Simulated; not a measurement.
# Stack of 1T-ZrSSe under 1T-SnSSe, upper layer turned by 180° in a perpendicular field

Aim: how the stack of 1T-ZrSSe under 1T-SnSSe, upper layer turned by 180° screens a field along its normal, and what the field does to its bands. A positive field points along +c.

Program: an electronic-structure code. Level of theory: plane-wave DFT, PBE-D3(BJ), built-in PAW. Results are calculated unless marked as measured.

## (1) Set-up

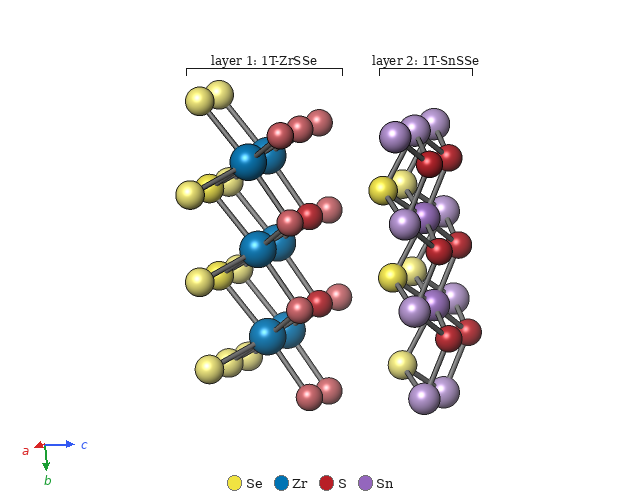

Start, viewed from the side, with the c axis across the page; selenium yellow, zirconium blue, sulfur red, tin purple. 1×2×1 cells are drawn. Some periodic images of atoms are drawn too.

The cell holds 6 atoms: 2 Se, 1 Zr, 2 S and 1 Sn. Its edges and angles: a = 3.763 Å, b = 3.763 Å, c = 47.800 Å, α = 90.0°, β = 90.0°, γ = 120.0°. Regions: layer 1: 1T-ZrSSe, 3 atoms (1 Se, 1 Zr and 1 S); layer 2: 1T-SnSSe, 3 atoms (1 Se, 1 Sn and 1 S). Vacuum lies along c.

## (2) Relaxation

The starting cell is a guess, so the in-plane lattice and the atoms are relaxed first, with the slab cut off from its images along the normal.

Input file input.yaml:

```yaml
crystal:
  lattice:
    - [3.7625, 0.0, 0.0]
    - [-1.88125, 3.2584205817, 0.0]
    - [0.0, 0.0, 47.8001287997]
  atoms:
    - { symbol: Se, position: [0.6666666667, 0.3333333333, 0.4121327807] }
    - { symbol: Zr, position: [0.0, 0.0, 0.4492598924] }
    - { symbol: S, position: [0.3333333333, 0.6666666667, 0.4812174853] }
    - { symbol: Se, position: [0.6666666667, 0.3333333333, 0.5450248448] }
    - { symbol: Sn, position: [0.3333333333, 0.6666666667, 0.5691554038] }
    - { symbol: S, position: [0.0, 0.0, 0.5878672193] }
  periodic: [true, true, false]
kpoints:
  mp_grid: { grid: [12, 12, 1] }
hamiltonian:
  xc: pbe
  dispersion: d3bj
scf:
  occupations: { method: fermi_dirac, width: 0.05 }
  convergence: { dr2_threshold: 1.0e-09 }
relax:
  f_tol: 0.004
  max_steps: 90
  cell: {}
output:
  write_potential: true
  write_density: true
  volumetric_format: npy
```

The run is started by

```sh
$ dft run input.yaml --threads 2 --pin off --max-ram 3072MiB --backend cpu --events-out ev --progress --plain --runs-dir out
```

Numbers of over 12 decimals in the logs are rounded to 6 here.

Log:

```text
Warning: relax.cell: scf.convergence.dr2_threshold = 1e-9 eV is looser than the 1.7721869096e-10 eV advised for a relaxation that steers and ends on the stress (1e-10 eV for each atom of the cell: 6, times the square of relax.cell.stress_2d_tol = 0.05 N/m over 18.4 Å (the atoms' height at the walk's start and 5 Å past either face), 2.717e-2 GPa, over a crystal's default 0.05). What an SCF threshold leaves in a stress goes as its square root, and in the free energy as the threshold itself, and one threshold admits the most on a small cell: [figures from the program's tests cut] Set scf.convergence.dr2_threshold to 1.7721869096e-10 eV or tighter. [rest of the remark cut]
Engine: dft, x86_64-unknown-linux-gnu
Pseudopotentials: kind: paw
Pseudopotential: Se, paw, valence charge 16, recommended cutoff 420 eV (normal), Se.paw
Pseudopotential: Zr, paw, valence charge 12, recommended cutoff 420 eV (normal), Zr.paw
Pseudopotential: S, paw, valence charge 6, recommended cutoff 420 eV (normal), S.paw
Pseudopotential: Sn, paw, valence charge 14, recommended cutoff 420 eV (normal), Sn.paw
Functional definition: PBE
  parameter kappa = 0.804
  parameter beta = 0.066725
  exchange = pbe_x(kappa = kappa, mu = beta*pi^2/3)
  correlation = pbe_c(beta = beta)
Crystal: 6 atoms, lattice volume = 586.020 Å³
Basis set: ecut = 420 eV, 11475 PW (Γ), exchange–correlation on 54×54×640 points (8 copies of the dense FFT grid, shifted against one another)
Bands: 42, of which v1, the nominal top of the filled ones, is band 35 counted from 1 (34 counted from 0)
Symmetry: 6 space group operations
Space group: P3m1 (ITA 156), of the structure as read, at distance tolerance 8.4e-5 Å
k-points: 19 of 144 (time reversal used)
Non-local potential: Se, projectors of the file, l = 0: 2, l = 1: 2, l = 2: 3, l = 3: 1
Non-local potential: Zr, projectors of the file, l = 0: 3, l = 1: 2, l = 2: 2, l = 3: 2
Non-local potential: S, projectors of the file, l = 0: 2, l = 1: 2, l = 2: 2
Non-local potential: Sn, projectors of the file, l = 0: 2, l = 1: 2, l = 2: 2, l = 3: 2
PAW form: soft (Blöchl's): semilocal exchange-correlation on the pseudo side does not see the compensation charge
PAW one-centre angular grid: Se, 590 points (default); XC on 64 Gauss nodes
PAW one-centre angular grid: Zr, 590 points (default); XC on 64 Gauss nodes
PAW one-centre angular grid: S, 110 points (default); XC on 64 Gauss nodes
PAW one-centre angular grid: Sn, 590 points (default); XC on 64 Gauss nodes
Initial density: superposition of atomic densities (neutral atoms: chi_scale 0, normalization atom), corrected by the library's trained network
Initial wavefunctions: pseudopotential atomic-orbital guess
Functional: x = pbe(κ = 0.804, μ = 0.219515), c = pbe(β = 0.066725)
SCF iter   1: F=—  HF=-22954.483680 eV  |F-HF|=—  |Δ(HF+E_count)|=         —  Δρ=1.70e-3  dr2=8.67e-2  ethr=1.77e-3  ⟨swp⟩=17.0  Hψ=5312  notcnv=0
preconditioner: auto → Resta (q_TF=auto, 1.915 Å⁻¹)  ε∞=2.1  [insulator: Δε(μ)=0.444 eV  Ē_g=8.458 eV  σ=0.050 eV  W_gap=0.97  n_scr=28 (ndim 8)  ℏωp=8.7 eV  f_vac=0.747  D(μ)=0.02/eV (n_scr^D=0)  ε∞_Penn≈2.1  vacuum switching on, ρ_ref=5.2e-3 e/Å³]
SCF iter   2: F=—  HF=-22954.479158 eV  |F-HF|=—  |Δ(HF+E_count)|=   4.52e-3  Δρ=1.55e-3  dr2=1.10e-1  ethr=1.24e-4  ⟨swp⟩=4.2  Hψ=1844  notcnv=0  defer=28
preconditioner: auto → LDOS  [insulator: Δε(μ)=0.315 eV  Ē_g=8.370 eV  σ=0.050 eV  W_gap=0.91  n_scr=28 (ndim 8)  ℏωp=8.7 eV  f_vac=0.748  D(μ)=0.07/eV (n_scr^D=2)  ε∞_Penn≈2.1  β→1.0]
SCF iter   3: F=—  HF=-22954.476379 eV  |F-HF|=—  |Δ(HF+E_count)|=   2.78e-3  Δρ=1.14e-3  dr2=4.46e-2  ethr=1.24e-4  ⟨swp⟩=3.2  Hψ=1259  notcnv=0  defer=27
SCF iter   4: F=—  HF=-22954.469930 eV  |F-HF|=—  |Δ(HF+E_count)|=   6.45e-3  Δρ=4.14e-4  dr2=4.37e-3  ethr=6.37e-5  ⟨swp⟩=2.9  Hψ=1273  notcnv=0  defer=26
SCF iter   5: F=—  HF=-22954.469247 eV  |F-HF|=—  |Δ(HF+E_count)|=   6.83e-4  Δρ=9.95e-5  dr2=4.82e-4  ethr=6.24e-6  ⟨swp⟩=2.9  Hψ=1167  notcnv=0  defer=26
SCF iter   6: F=—  HF=-22954.469196 eV  |F-HF|=—  |Δ(HF+E_count)|=   5.07e-5  Δρ=3.58e-5  dr2=2.71e-5  ethr=6.88e-7  ⟨swp⟩=3.1  Hψ=1300  notcnv=0  defer=26
SCF iter   7: F=—  HF=-22954.469178 eV  |F-HF|=—  |Δ(HF+E_count)|=   1.86e-5  Δρ=2.13e-5  dr2=7.51e-6  ethr=3.87e-8  ⟨swp⟩=3.1  Hψ=1652  notcnv=0  defer=26
SCF iter   8: F=—  HF=-22954.469178 eV  |F-HF|=—  |Δ(HF+E_count)|=   7.41e-8  Δρ=1.11e-5  dr2=2.15e-6  ethr=1.07e-8  ⟨swp⟩=3.8  Hψ=1689  notcnv=0  defer=26
SCF iter   9: F=—  HF=-22954.469262 eV  |F-HF|=—  |Δ(HF+E_count)|=   8.42e-5  Δρ=3.07e-6  dr2=1.46e-7  ethr=3.08e-9  ⟨swp⟩=2.3  Hψ=1022  notcnv=0  defer=26
SCF iter  10: F=—  HF=-22954.469262 eV  |F-HF|=—  |Δ(HF+E_count)|=   5.88e-8  Δρ=1.26e-6  dr2=1.79e-8  ethr=2.08e-10  ⟨swp⟩=3.2  Hψ=1322  notcnv=0  defer=26
SCF iter  11: F=—  HF=-22954.469262 eV  |F-HF|=—  |Δ(HF+E_count)|=   2.78e-8  Δρ=4.07e-7  dr2=2.70e-9  ethr=2.56e-11  ⟨swp⟩=3.0  Hψ=1601  notcnv=0  defer=26
SCF iter  12: F=-22954.469262 eV  HF=-22954.469262 eV  |F-HF|=1.00e-9  |Δ(HF+E_count)|=   2.55e-9  Δρ=1.31e-7  dr2=2.30e-10  ethr=1.43e-12  ⟨swp⟩=12.9  Hψ=6097  notcnv=0
SCF 1 converged in 12 iterations: F = -22954.469262 eV  dr2 = 2.30e-10
  greatest PAW one-centre occupation: 1.000 electrons in one spin orbital (limit 2), on the Se atom at site 3 (counted from 0), in its partial waves of l = 2
relax step   1: F+E_penalty+E_count = -22954.46926186 eV  Δ(F+E_penalty+E_count) = +0.000e0 eV  max|allowed force component| = 5.470e0 eV/Å  Δτ_max = 0.0000 Å  P = +15.303 N/m  Ω = 586.020 Å³  fix = [c, alpha, beta]  reactions: c +0.000 N/m  (12 SCF iters, accepted)
Crystal: 6 atoms, lattice volume = 592.049 Å³
Basis set: ecut = 420 eV, 11607 PW (Γ), exchange–correlation on 54×54×640 points (8 copies of the dense FFT grid, shifted against one another)
Initial density: handed on by an earlier stage of this run
Initial wavefunctions: those handed on with the density
iter 1 solved again at ethr=1.92e-4 eV; its pass at ethr=3.10e-3 eV (dr2=1.34e-1 eV) is discarded
SCF iter   1: F=—  HF=-22956.361673 eV  |F-HF|=—  |Δ(HF+E_count)|=         —  Δρ=3.82e-3  dr2=1.32e-1  ethr=1.92e-4  ⟨swp⟩=2.4  Hψ=5377  notcnv=0
preconditioner: auto → Resta (q_TF=auto, 1.911 Å⁻¹)  ε∞=2.1  [insulator: Δε(μ)=0.581 eV  Ē_g=8.212 eV  σ=0.050 eV  W_gap=0.99  n_scr=28 (ndim 8)  ℏωp=8.6 eV  f_vac=0.746  D(μ)=0.01/eV (n_scr^D=0)  ε∞_Penn≈2.1  vacuum switching on, ρ_ref=4.9e-3 e/Å³]
SCF iter   2: F=—  HF=-22956.338752 eV  |F-HF|=—  |Δ(HF+E_count)|=   2.29e-2  Δρ=1.92e-3  dr2=4.24e-2  ethr=1.89e-4  ⟨swp⟩=4.6  Hψ=1635  notcnv=0  defer=3
[...]
SCF iter  11: F=-22957.265445 eV  HF=-22957.265445 eV  |F-HF|=4.55e-10  |Δ(HF+E_count)|=   1.30e-8  Δρ=2.28e-7  dr2=3.66e-10  ethr=1.43e-12  ⟨swp⟩=10.5  Hψ=6868  notcnv=0
SCF 3 converged in 11 iterations: F = -22957.265445 eV  dr2 = 3.66e-10
relax step   3: F+E_penalty+E_count = -22957.26544538 eV  Δ(F+E_penalty+E_count) = -9.320e-1 eV  max|allowed force component| = 1.584e0 eV/Å  Δτ_max = 0.1947 Å  P = -0.043 N/m  Ω = 588.350 Å³  energy of the carried Pulay correction = -1.571e-4 eV  fix = [c, alpha, beta]  reactions: c -0.000 N/m  (11 SCF iters, accepted)
[...]
relax step   4: F+E_penalty+E_count = -22957.48217609 eV  Δ(F+E_penalty+E_count) = -2.167e-1 eV  max|allowed force component| = 3.835e-1 eV/Å  Δτ_max = 0.2000 Å  P = -1.732 N/m  Ω = 585.238 Å³  energy of the carried Pulay correction = +5.289e-5 eV  fix = [c, alpha, beta]  reactions: c -0.000 N/m  (11 SCF iters, accepted)
[...]
relax step   5: F+E_penalty+E_count = -22957.50668155 eV  Δ(F+E_penalty+E_count) = -2.451e-2 eV  max|allowed force component| = 1.302e-1 eV/Å  Δτ_max = 0.0590 Å  P = -0.527 N/m  Ω = 574.833 Å³  energy of the carried Pulay correction = +7.633e-4 eV  fix = [c, alpha, beta]  reactions: c -0.000 N/m  (11 SCF iters, accepted)
[...]
relax step   6: F+E_penalty+E_count = -22957.50701014 eV  Δ(F+E_penalty+E_count) = -3.286e-4 eV  max|allowed force component| = 5.872e-2 eV/Å  Δτ_max = 0.0599 Å  P = -0.015 N/m  Ω = 573.099 Å³  energy of the carried Pulay correction = +8.829e-4 eV  fix = [c, alpha, beta]  reactions: c -0.000 N/m  (11 SCF iters, accepted)
[...]
relax step   7: F+E_penalty+E_count = -22957.50855591 eV  Δ(F+E_penalty+E_count) = -1.546e-3 eV  max|allowed force component| = 5.138e-3 eV/Å  Δτ_max = 0.0328 Å  P = +0.035 N/m  Ω = 572.359 Å³  energy of the carried Pulay correction = +9.341e-4 eV  fix = [c, alpha, beta]  reactions: c +0.000 N/m  (10 SCF iters, accepted)
[...]
relax step   8: F+E_penalty+E_count = -22957.50864013 eV  Δ(F+E_penalty+E_count) = -8.421e-5 eV  max|allowed force component| = 2.120e-3 eV/Å  Δτ_max = 0.0120 Å  P = +0.011 N/m  Ω = 572.645 Å³  energy of the carried Pulay correction = +9.144e-4 eV  fix = [c, alpha, beta]  reactions: c +0.000 N/m  (9 SCF iters, accepted)
Basis set: ecut = 420 eV, 11235 PW (Γ), exchange–correlation on 50×50×640 points (8 copies of the dense FFT grid, shifted against one another)
Initial wavefunctions: pseudopotential atomic-orbital guess (no wavefunctions were taken with the density)
iter 1 solved again at ethr=1.29e-7 eV; its pass at ethr=3.10e-3 eV (dr2=9.03e-5 eV) is discarded
SCF iter   1: F=—  HF=-22957.508034 eV  |F-HF|=—  |Δ(HF+E_count)|=         —  Δρ=1.08e-5  dr2=8.92e-8  ethr=1.29e-7  ⟨swp⟩=6.2  Hψ=8578  notcnv=0
preconditioner: auto → Resta (q_TF=auto, 1.922 Å⁻¹)  ε∞=2.1  [insulator: Δε(μ)=0.681 eV  Ē_g=8.234 eV  σ=0.050 eV  W_gap=1.00  n_scr=28 (ndim 8)  ℏωp=8.8 eV  f_vac=0.736  D(μ)=0.00/eV (n_scr^D=0)  ε∞_Penn≈2.1  vacuum switching on, ρ_ref=4.9e-3 e/Å³]
SCF iter   2: F=—  HF=-22957.508088 eV  |F-HF|=—  |Δ(HF+E_count)|=   5.38e-5  Δρ=5.43e-6  dr2=2.53e-8  ethr=1.27e-10  ⟨swp⟩=4.7  Hψ=2400  notcnv=0
SCF iter   3: F=—  HF=-22957.508088 eV  |F-HF|=—  |Δ(HF+E_count)|=   7.64e-8  Δρ=1.51e-6  dr2=2.28e-8  ethr=3.62e-11  ⟨swp⟩=3.0  Hψ=1423  notcnv=0
SCF iter   4: F=—  HF=-22957.508088 eV  |F-HF|=—  |Δ(HF+E_count)|=   2.34e-9  Δρ=7.59e-7  dr2=1.48e-8  ethr=3.26e-11  ⟨swp⟩=2.4  Hψ=1076  notcnv=0
SCF iter   5: F=—  HF=-22957.508088 eV  |F-HF|=—  |Δ(HF+E_count)|=    0.00e0  Δρ=3.47e-7  dr2=1.33e-9  ethr=2.12e-11  ⟨swp⟩=2.3  Hψ=1035  notcnv=0
SCF iter   6: F=-22957.508088 eV  HF=-22957.508088 eV  |F-HF|=3.64e-10  |Δ(HF+E_count)|=  1.31e-10  Δρ=1.08e-7  dr2=9.12e-11  ethr=1.43e-12  ⟨swp⟩=15.6  Hψ=5928  notcnv=0
SCF 9 converged in 6 iterations: F = -22957.508088 eV  dr2 = 9.12e-11
relax step   9: F+E_penalty+E_count = -22957.50808770 eV  Δ(F+E_penalty+E_count) = +5.524e-4 eV  max|allowed force component| = 2.342e-3 eV/Å  Δτ_max = 0.0000 Å  P = -0.010 N/m  Ω = 572.645 Å³  fix = [c, alpha, beta]  reactions: c -0.000 N/m  stress off target by 1.04e-2 N/m on what of the cell is left free  SCF on the basis re-selected at this cell (its energy is not comparable with the rows above)  (6 SCF iters)
basis re-selected at this cell: Δ(F+E_penalty+E_count) = +5.524e-4 eV, ΔP = -0.021 N/m vs the last step (what re-selecting the basis moved, of the pressure what is left beyond the Pulay correction that the steps carried, after the strain that the cell walked since its last selection, with what the two solves' SCF thresholds leave and, on support functions, any second-order correction that the steps lacked; it is no measure of the basis error at this ecutwfc). The dense FFT grid was sized anew with the basis: this SCF ran on 25×25×320 points, the steps before it on 27×27×320, so part of this shift can come from that change (see relax.cell in the input reference). [rest of the remark cut]
SCF converged after 6 iterations
Free energy (F): -22957.508088 eV
Harris-Foulkes:  -22957.508088 eV  (|F-HF|=3.64e-10)
Internal energy: -22957.508038 eV  (E = F + TS)
E sigma→0 (E₀):  -22957.508063 eV
Entropy (-TS):   -0.000050 eV (-0.008 meV/atom)
Fermi energy:    -5.659954 eV
--- Per-component energies (eV) ---
  E_band       = -1990.728620
  E_kinetic    = 971.030891
  E_local      = -312109.138308  (includes V_loc(G=0)·N_el)
  E_nonlocal   = -1087.461974
  E_hartree    = 155453.571504
  E_xc         = -946.187999
  E_vxc        = -657.680053  (∫ρ·V_xc dr)
  E_paw        = -12118.016555  (= ΣΔE_a)
  E_vpaw       = -14.621622  (= ΣTr[D̂ρ^β])
  E_aug_tail   = -0.001169  (compensation charges beyond the density's cutoff)
  E_ewald      = 146880.522359
  E_disp       = -1.826786  (pairwise vdW)
  E_smearing   = -0.000050  (= −TS)
  E_closure    = -0.000000  (closes the sum)
  Σ components = -22957.508088   (vs F -22957.508088, Δ=0.00e0)
--- Forces (eV/Å), atoms counted from 1 ---
  atom   1  Se     0.00000000     0.00000000    -0.00030282
  atom   2  Zr     0.00000000    -0.00000000     0.00128797
  atom   3  S      0.00000000    -0.00000000    -0.00193183
  atom   4  Se     0.00000000     0.00000000    -0.00013783
  atom   5  Sn     0.00000000     0.00000000    -0.00125432
  atom   6  S      0.00000000    -0.00000000     0.00234240
  max |Σ_I F_I| component: 3.57e-6 eV/Å
--- 2D stress c σ (N/m, compression-positive) ---
       -0.010372      -0.000000      -0.000000
       -0.000000      -0.010372      -0.000000
       -0.000000      -0.000000      -0.000000
  P = ½ c Tr σ = -0.0104 N/m
--- Band table (eV; the first three rows and the last of 19) ---
  k-point 0: bands = [... 31 lower, -6.1815, -6.1815, -5.9755, -5.9755, -4.7237, -4.7237, -4.3166, -3.7719, ... 3 higher]
  k-point 1: bands = [... 31 lower, -6.5360, -6.4247, -6.2738, -6.1316, -4.6486, -4.4536, -4.0530, -3.6066, ... 3 higher]
  k-point 2: bands = [... 31 lower, -7.3413, -6.6223, -6.4904, -6.2391, -4.7367, -3.9770, -3.7889, -3.4654, ... 3 higher]
  k-point 18: bands = [... 31 lower, -7.9772, -7.9673, -7.2439, -7.1237, -4.1781, -3.9917, -3.4786, -3.1763, ... 3 higher]
  the weakly bound empty levels are not read free of the cell's end (no_gap_told)
--- Relaxed structure (8 steps of the walk, 8 accepted, 1 SCFs on fresh bases) ---
  F+E_penalty+E_count = -22957.50808770 eV   max|allowed force component| = 2.342e-3 eV/Å   (the final SCF, on the basis selected at the relaxed cell)
  cell:  # Å, volume = 572.6447 Å³
    - [3.719313, 0, 0]
    - [-1.859657, 3.221020, 0]
    - [0, 0, 47.8001287997]
  atoms:
    - { symbol: Se, position: [0.666667, 0.333333, 0.412669] }
    - { symbol: Zr, position: [0, 0, 0.446953] }
    - { symbol: S, position: [0.333333, 0.666667, 0.476048] }
    - { symbol: Se, position: [0.666667, 0.333333, 0.536723] }
    - { symbol: Sn, position: [0.333333, 0.666667, 0.570758] }
    - { symbol: S, position: [0, 0, 0.601507] }
```

Run time: 12 min. Hardware: 2 threads of Intel Xeon at 2.50GHz (Skylake/Cascade Lake), shared host; peak memory 1 GiB; 17 min of CPU time.

Step by step:

```csv
step,energy less that of the first step (eV),largest force component (eV/Å),volume (Å³)
1,0.0000,5.4700,586.02
2,-1.8642,3.6042,592.05
3,-2.7962,1.5840,588.35
4,-3.0129,0.3835,585.24
5,-3.0374,0.1302,574.83
6,-3.0377,0.0587,573.10
7,-3.0393,0.0051,572.36
8,-3.0394,0.0021,572.64
9*,-3.0388,0.0023,572.64
```

Relaxation steps marked * repeat the geometry before them on a plane-wave basis chosen anew for their cell, so energy and pressure can jump there.

Forces are held to the 6 operations that the run works with; a distortion that breaks them can't arise in this run.

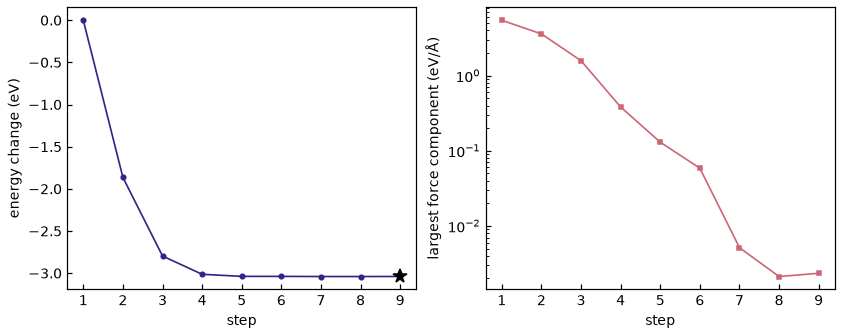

Energy and largest force along the relaxation. Stars mark steps on a basis chosen anew.

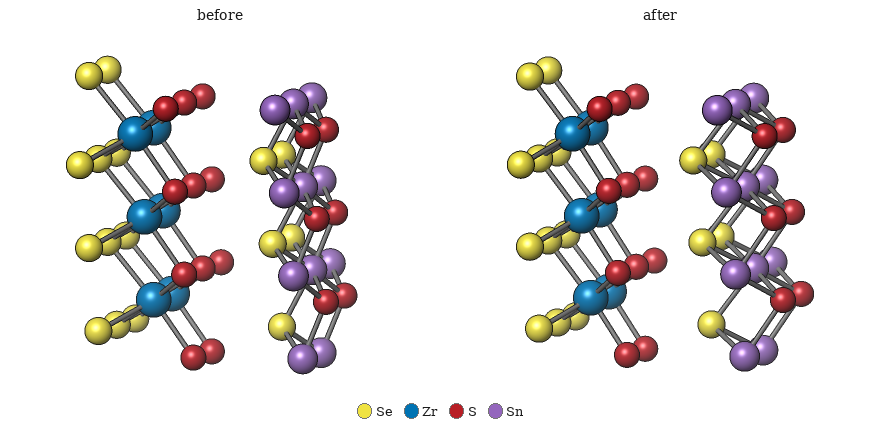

Before and after, at one scale.

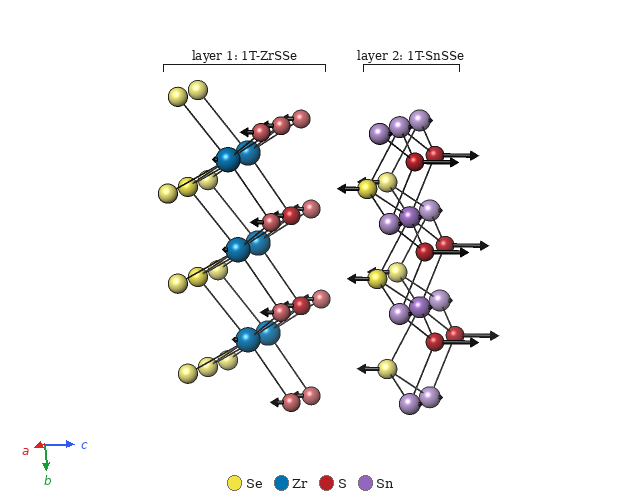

Displacements in the relaxation, exaggerated, measured against the changing cell; the longest in the cell stands for 0.65 Å. 1×2×1 cells are drawn. Some periodic images of atoms are drawn too.

```csv
cell as run,before,after,change
a (Å),3.763,3.719,-1.1 %
b (Å),3.763,3.719,-1.1 %
```

The atoms that moved most (Å, along periodic axes as changes of fractional coordinates times the final cell, across vacuum about the mean position):

```csv
atom,dx,dy,dz,length
S6,0.000,0.000,0.652,0.652
Se4,0.000,0.000,-0.397,0.397
S3,0.000,0.000,-0.247,0.247
Zr2,0.000,0.000,-0.110,0.110
Sn5,0.000,0.000,0.077,0.077
Se1,0.000,0.000,0.026,0.026
```

Final coordinates:

```cif
data_structure
_symmetry_space_group_name_H-M 'P 1'
_symmetry_Int_Tables_number 1
_cell_length_a 3.7193
_cell_length_b 3.7193
_cell_length_c 47.8001
_cell_angle_alpha 90.000
_cell_angle_beta 90.000
_cell_angle_gamma 120.000
_cell_volume 572.64
loop_
_atom_site_label
_atom_site_type_symbol
_atom_site_fract_x
_atom_site_fract_y
_atom_site_fract_z
_atom_site_occupancy
Se1 Se 0.66667 0.33333 0.41267 1
Zr2 Zr 0.00000 0.00000 0.44695 1
S3 S 0.33333 0.66667 0.47605 1
Se4 Se 0.66667 0.33333 0.53672 1
Sn5 Sn 0.33333 0.66667 0.57076 1
S6 S 0.00000 0.00000 0.60151 1
```

The lattice constant a goes from 3.763 to 3.719 Å.

(Part 1 of 2 ends here.)

[Logs are printed without paths, hosts, clocks, repeated set-up lines and the standing remarks that a program may print on its own settings, such as how far it seeks lower states.]

[Hosts, paths, dates, database ids (printed as entryN), source tags and the programs' standing remarks are cut or masked in the printed files.]

[Maps of the electrostatic potential energy from the program leave out the sawtooth potential of an applied field or a dipole correction, so their vacuum need not be flat; planar profiles and work functions include it.]
